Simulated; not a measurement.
# GaCl2O: geometry relaxation

- system: GaCl2O, multiplicity 2, SMILES [O][Ga]([Cl])[Cl]
- method: B3LYP/6-31G*, UKS

The geometry comes from this level: PBE0-D4/def2-TZVP. Figures and captions count atoms from 1; the log counts them from 0 in places.

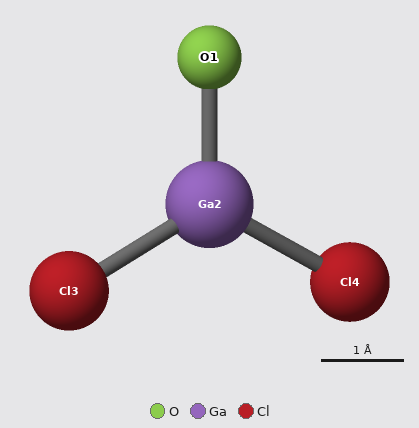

**Figure 1.** The structure as given in the input (ball-and-stick view, seen at a tilt; atoms are numbered from 1 in the order of the input). Sticks mark near contacts. Bond lengths as drawn: Cl–Ga 2.11 Å and Ga–O 1.79 Å.

## Input
```yaml
crystal:
  periodic: [false, false, false]
  atoms:
    - symbol: O
      position_ang: [0.746300, 1.055700, 1.312100]
    - symbol: Ga
      position_ang: [0.035800, 0.016900, 0.034200]
    - symbol: Cl
      position_ang: [0.760400, -1.952900, -0.180900]
    - symbol: Cl
      position_ang: [-1.486800, 0.819800, -1.185700]
basis:
  gaussian:
    orbitals: "6-31G*"
hamiltonian:
  xc: {name: B3LYP}
magnetization:
  spin_polarized: true
  initial_magnetization: 1
output:
  orbitals: {seedname: orbitals}
relax:
  f_tol: 0.002
```

Run on 1 thread of Arm Neoverse V2, 24 GiB of memory available, shared host.

Launched with:
```bash
dft run input.yaml --threads 1 --pin off --max-ram 3480MiB --events-out events.jsonl --progress --plain --runs-dir runs
```

## The program's output
```
The last accepted step is kept in runs//last_step.txt (removed where the run ends without a failure and the disk answers)
Functional definition: B3LYP
  name "B3LYP"
  parameter a0 = 0.2
  parameter ax = 0.72
  parameter ac = 0.81
  exchange = (1 - a0 - ax)*slater_x + ax*b88_x + a0*exact_x
  correlation = (1 - ac)*vwn_rpa_c + ac*lyp_c
859 factors; integrals over basis functions are off by at most 2.3e-4 eV
mean field evaluation 1: about -79449.1291 eV, gradient 5.3e1 eV
mean field evaluation 2: about -79238.6469 eV, gradient 1.4e2 eV
mean field evaluation 4: about -79458.4015 eV, gradient 3.7e1 eV
mean field evaluation 8: about -79465.1452 eV, gradient 9.7e-1 eV
mean field evaluation 16: about -79465.1617 eV, gradient 7.9e-4 eV
mean field evaluation 32: about -79465.1525 eV, gradient 1.2e0 eV
mean field -79465.16165900 eV, -2920.2908275471 hartree, gradient 7.3e-6 eV, S^2 0.754198; 2 other end points of the search recorded, 0 dependent functions left out
the calculation of the forces begins
reference -79465.16191346 eV, -2920.2908368982 hartree; 37, 36 occupied and 51, 52 virtual orbitals, 859 factors
relax step   1: F+E_penalty+E_count = -79465.16165900 eV  Δ(F+E_penalty+E_count) = +0.000e0 eV  max|allowed force component| = 4.574e-1 eV/Å  Δτ_max = 0.0000 Å  (78 SCF iters, accepted)
these checks for a lower state are left out or cut short: starts, cluster_reference, orbital_swaps, neighbouring_geometries, increment
859 factors; integrals over basis functions are off by at most 2.2e-4 eV
mean field -79465.17696712 eV, -2920.2913901103 hartree, gradient 6.7e-6 eV, S^2 0.754318; 0 other end points of the search recorded, 0 dependent functions left out
the calculation of the forces begins
reference -79465.17722198 eV, -2920.2913994762 hartree; 37, 36 occupied and 51, 52 virtual orbitals, 859 factors
relax step   2: F+E_penalty+E_count = -79465.17696712 eV  Δ(F+E_penalty+E_count) = -1.531e-2 eV  max|allowed force component| = 1.084e-1 eV/Å  Δτ_max = 0.0218 Å  (50 SCF iters, accepted)
these checks for a lower state are left out or cut short: starts, cluster_reference, orbital_swaps, neighbouring_geometries, increment
859 factors; integrals over basis functions are off by at most 2.2e-4 eV
mean field -79465.17767695 eV, -2920.2914161959 hartree, gradient 4.9e-6 eV, S^2 0.754364; 0 other end points of the search recorded, 0 dependent functions left out
the calculation of the forces begins
reference -79465.17793184 eV, -2920.2914255629 hartree; 37, 36 occupied and 51, 52 virtual orbitals, 859 factors
relax step   3: F+E_penalty+E_count = -79465.17767695 eV  Δ(F+E_penalty+E_count) = -7.098e-4 eV  max|allowed force component| = 2.182e-2 eV/Å  Δτ_max = 0.0072 Å  (48 SCF iters, accepted)
these checks for a lower state are left out or cut short: starts, cluster_reference, orbital_swaps, neighbouring_geometries, increment
859 factors; integrals over basis functions are off by at most 2.2e-4 eV
mean field evaluation 64: about -79465.1777 eV, gradient 5.4e-6 eV
mean field -79465.17769918 eV, -2920.2914170128 hartree, gradient 5.4e-6 eV, S^2 0.754375; 0 other end points of the search recorded, 0 dependent functions left out
the calculation of the forces begins
reference -79465.17795406 eV, -2920.2914263797 hartree; 37, 36 occupied and 51, 52 virtual orbitals, 859 factors
relax step   4: F+E_penalty+E_count = -79465.17769918 eV  Δ(F+E_penalty+E_count) = -2.223e-5 eV  max|allowed force component| = 1.868e-3 eV/Å  Δτ_max = 0.0012 Å  (43 SCF iters, accepted)
859 factors; integrals over basis functions are off by at most 2.2e-4 eV
mean field evaluation 96: about -79465.1680 eV, gradient 1.2e0 eV
```

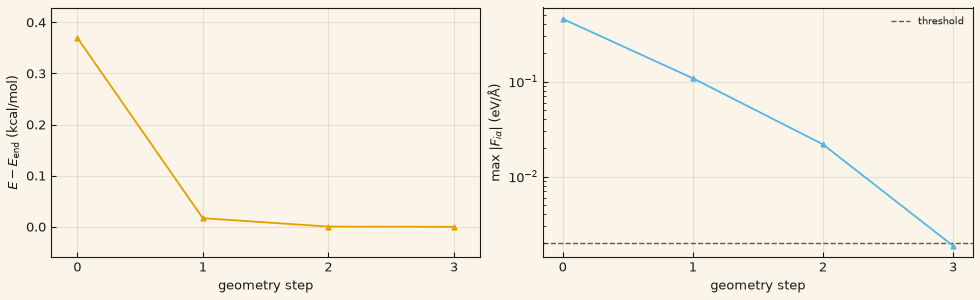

**Figure 2.** Progress of the relaxation, step by step (the first geometry is step 0 here and step 1 in the log).

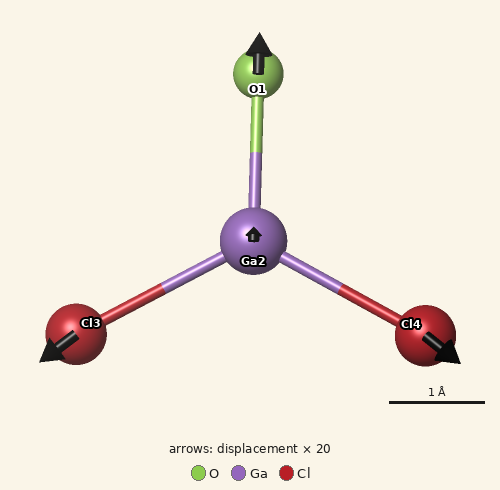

**Figure 3.** The starting structure with the displacements as black arrows, magnified 20 times (ball-and-stick view, seen at a tilt). The two geometries are laid on each other by the best rigid fit. Over 3 geometry steps the energy falls by 0.37 kcal/mol. Largest force component: 0.46 eV/Å at the start, 0.0019 eV/Å at the end. The largest moves after the best rigid fit, 0.025 Å, are those of Cl3 and Cl4. Largest moves by element: Cl 0.025 Å, O 0.022 Å, Ga 0.008 Å. Among the contacts that change: Ga2–Cl3 2.110 → 2.138 Å, O1–Ga2 1.794 → 1.808 Å. (Atoms are counted from 1 in the order of the input.)

```
mean field -79465.17769918 eV, -2920.2914170128 hartree, gradient 5.4e-6 eV, S^2 0.754375; 3 other end points of the search recorded, 0 dependent functions left out
the calculation of the forces begins
reference -79465.17795406 eV, -2920.2914263797 hartree; 37, 36 occupied and 51, 52 virtual orbitals, 859 factors
Total energy: -79465.17795406 eV, -2920.2914263797 hartree
Atom 0 at     0.755201     1.068766     1.328101 Å, force    -0.000530    -0.000772    -0.000950 eV/Å
Atom 1 at     0.038881     0.021367     0.039810 Å, force     0.001040     0.001520     0.001868 eV/Å
Atom 2 at     0.766093    -1.976101    -0.186489 Å, force    -0.000281    -0.000343    -0.000471 eV/Å
Atom 3 at    -1.504476     0.825468    -1.201721 Å, force    -0.000229    -0.000405    -0.000446 eV/Å
Dipole moment:    -0.027443    -0.040126    -0.049355 e Å
```

## Trajectory as extended XYZ (Å, eV, eV/Å), 4 frames, from step=1 to step=4
```
4
Properties=species:S:1:pos:R:3:forces:R:3 step=1 energy=-79465.16166
O     0.7463    1.0557    1.3121    0.1402   0.2050   0.2520
Ga    0.0358    0.0169    0.0342    0.0520   0.0743   0.0929
Cl    0.7604   -1.9529   -0.1809    0.1616  -0.4574  -0.0571
Cl   -1.4868    0.8198   -1.1857   -0.3538   0.1780  -0.2878
4
Properties=species:S:1:pos:R:3:forces:R:3 step=2 energy=-79465.17697
O     0.7519    1.0639    1.3221    0.0602   0.0882   0.1084
Ga    0.0382    0.0205    0.0387   -0.0340  -0.0501  -0.0614
Cl    0.7680   -1.9732   -0.1830    0.0131  -0.0514  -0.0118
Cl   -1.5025    0.8283   -1.1982   -0.0393   0.0133  -0.0353
4
Properties=species:S:1:pos:R:3:forces:R:3 step=3 energy=-79465.17768
O     0.7547    1.0681    1.3273    0.0121   0.0177   0.0218
Ga    0.0390    0.0216    0.0400   -0.0119  -0.0175  -0.0215
Cl    0.7664   -1.9760   -0.1861   -0.0013   0.0014  -0.0007
Cl   -1.5044    0.8259   -1.2015    0.0011  -0.0016   0.0004
4
Properties=species:S:1:pos:R:3:forces:R:3 step=4 energy=-79465.17770
O     0.7552    1.0688    1.3281   -0.0005  -0.0008  -0.0009
Ga    0.0389    0.0214    0.0398    0.0010   0.0015   0.0019
Cl    0.7661   -1.9761   -0.1865   -0.0003  -0.0003  -0.0005
Cl   -1.5045    0.8255   -1.2017   -0.0002  -0.0004  -0.0004
```

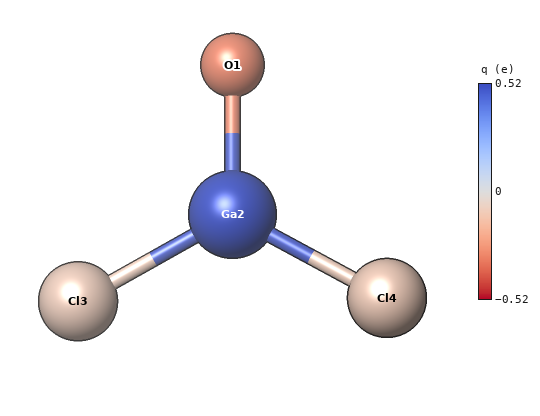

**Figure 4.** Mulliken charges, as the colour of each atom (ball-and-stick view, seen on its broad side; atoms are numbered from 1 in the order of the input; Mulliken charges depend strongly on the basis). By element: O −0.31, Ga +0.50 and Cl −0.09 e.

## Results in brief

```tsv
quantity	value
outcome	converged
total energy	−2920.291426 hartree
basis functions	88
largest force	0.003 eV/Å
⟨S²⟩	0.754
SCF solution under orbital rotations	stable
HOMO (either spin)	−9.08 eV
LUMO (either spin)	−5.33 eV
dipole moment	0.33 D
wall time	41 s
peak memory	0.3 GiB
```
